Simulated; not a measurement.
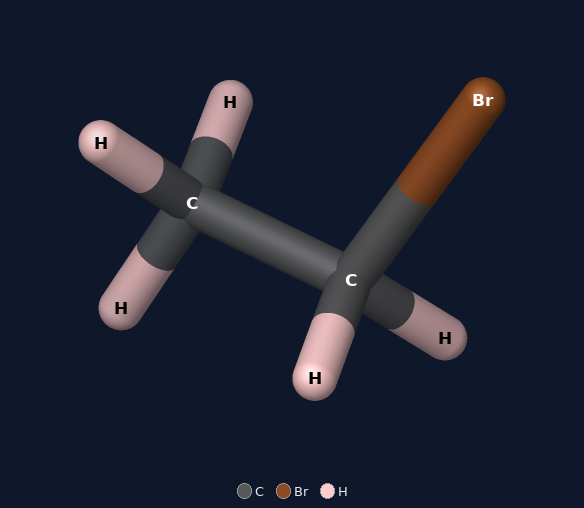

The structure as it stands in the input.

Input:

```yaml
crystal:
  periodic: [false, false, false]
  atoms:
    - {symbol: C, position_ang: [-0.429120, 0.590081, -0.328783]}
    - {symbol: C, position_ang: [0.243010, -0.639157, 0.222464]}
    - {symbol: Br, position_ang: [1.994545, -0.223395, 0.972442]}
    - {symbol: H, position_ang: [-1.406246, 0.316429, -0.739262]}
    - {symbol: H, position_ang: [0.162855, 1.040427, -1.126707]}
    - {symbol: H, position_ang: [-0.582786, 1.339334, 0.448991]}
    - {symbol: H, position_ang: [0.428789, -1.390337, -0.542539]}
    - {symbol: H, position_ang: [-0.318948, -1.090583, 1.037592]}
basis:
  gaussian: {orbitals: def2-SVP}
hamiltonian: {xc: {name: revPBE}}
md: {timestep: 0.5 fs, n_steps: 30, ensemble: nvt_nose_hoover, temperature: 700, initial_velocities: maxwell_boltzmann, seed: 692}
```

Command:

```sh
dft run in.yaml --threads 2 --pin off --events-out ev --progress --plain --max-ram 32768MiB --backend cpu
```

Output (its end):

```
mean field -72185.11599974 eV, -2652.7540841613 hartree, gradient 2.7e-5 eV, S^2 0.000000; 1 other end points of the search recorded, 0 dependent functions left out
the calculation of the forces begins
reference -72185.11603746 eV, -2652.7540855477 hartree; 26, 26 occupied and 59, 59 virtual orbitals, 951 factors
md step    30: t =    15.00 fs  T =   367.2 K  F+E_penalty+E_count = -72185.11599974 eV  E_kin = 0.284761 eV  conserved = -72184.83399676 eV  (26 SCF iters)
Total energy: -72185.11603746 eV, -2652.7540855477 hartree
Atom 0 at    -0.522110     0.618629    -0.384175 Å, force     1.170897     0.516148     1.629952 eV/Å
Atom 1 at     0.229358    -0.651868     0.219226 Å, force    -0.873992     1.308741    -0.051855 eV/Å
Atom 2 at     2.012937    -0.228799     0.981521 Å, force    -0.062285     0.163828    -0.018995 eV/Å
Atom 3 at    -1.489747     0.302659    -0.869063 Å, force     0.312757     0.288413     0.592845 eV/Å
Atom 4 at     0.089553     1.160581    -1.158813 Å, force    -0.189992    -0.428976     0.295833 eV/Å
Atom 5 at    -0.605521     1.381173     0.530527 Å, force    -0.444017    -1.259465    -1.802409 eV/Å
Atom 6 at     0.477799    -1.396958    -0.560456 Å, force    -0.417042    -0.262776     0.268841 eV/Å
Atom 7 at    -0.375675    -0.992537     1.114785 Å, force     0.503675    -0.325913    -0.914213 eV/Å
Dipole moment:    -0.351313    -0.051628    -0.167030 e Å
```

The run converged.

Timing: the run behind this (8 atoms in its input) took 48 s on 2 threads (processor not recorded). The program was a development build.
